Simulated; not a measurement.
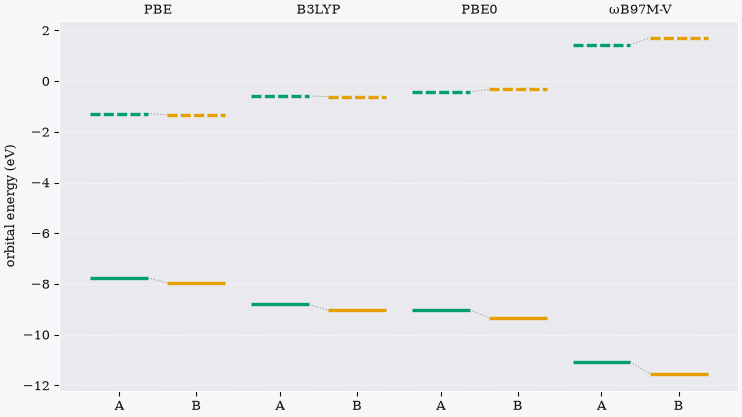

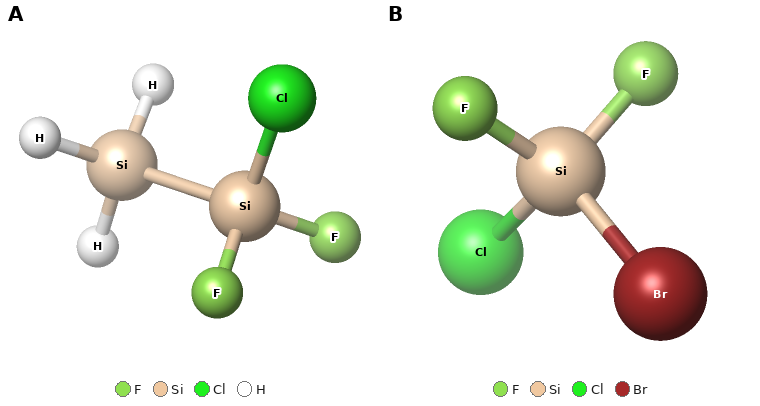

One change: A, Si₂H₃ClF₂ (SMILES F[Si](F)([SiH3])Cl), becomes B, SiBrClF₂ (SMILES F[Si](F)(Cl)Br). SiH₃ on Si is replaced by Br. HOMO (solid) and LUMO (dashed) computed in def2-TZVPP at PBE0-D4/def2-TZVP geometries, both minima by their frequencies, gas phase. Empty levels above zero depend strongly on the basis.

> What does the change do to HOMO and LUMO?

PBE: the HOMO falls by 0.22 eV, the LUMO falls by 0.05 eV, and the separation goes from 6.47 to 6.64 eV. B3LYP: the HOMO falls by 0.23 eV, the LUMO falls by 0.02 eV, and the separation goes from 8.22 to 8.43 eV. PBE0: the HOMO falls by 0.31 eV, the LUMO rises by 0.10 eV, and the separation goes from 8.59 to 9.00 eV. ωB97M-V: the HOMO falls by 0.47 eV, the LUMO rises by 0.28 eV, and the separation goes from 12.50 to 13.25 eV.

> Do the functionals agree on the effect?

Not on every direction; the HOMO shift lies between −0.47 and −0.22 eV and the LUMO shift between −0.05 and 0.28 eV, while the separations themselves differ by up to 6.6 eV between functionals.
